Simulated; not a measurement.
# Structure of GaSb

GaSb, cubic, space group Fm3̄m (No. 225), with a = 5.645 Å. The picture shows the structure after relaxing cell and atoms with LDA.

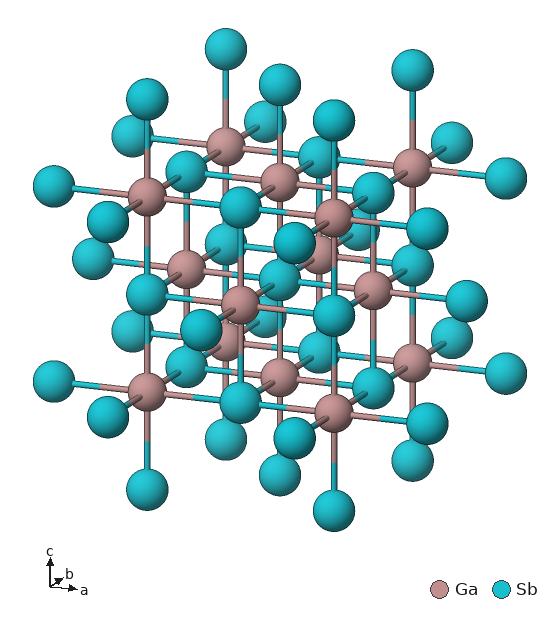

Atoms beyond the cell are drawn where they complete the neighbours of those inside.

## Read from the plot

1. How many Sb atoms surround each Ga, and how are they arranged?
2. And seen from Sb: to which atoms is it bound?
3. Which formula do these two numbers give?

## Answers

1. Six Sb, at the corners of a regular octahedron, 2.82 Å away.
2. To six Ga.
3. Each Ga has 6 bonds to Sb and each Sb has 6 to Ga, so there is 6/6 = 1 Sb for each Ga: GaSb.

The structure was constructed for the calculation and doesn't come from an experiment.

Measured cost: 1.6 s on 4 threads of AMD EPYC 9R45 (Zen 5), shared host (cell relaxation, LDA, GaSb, 2 atoms, k-mesh 12×12×12, cutoff 420 eV).
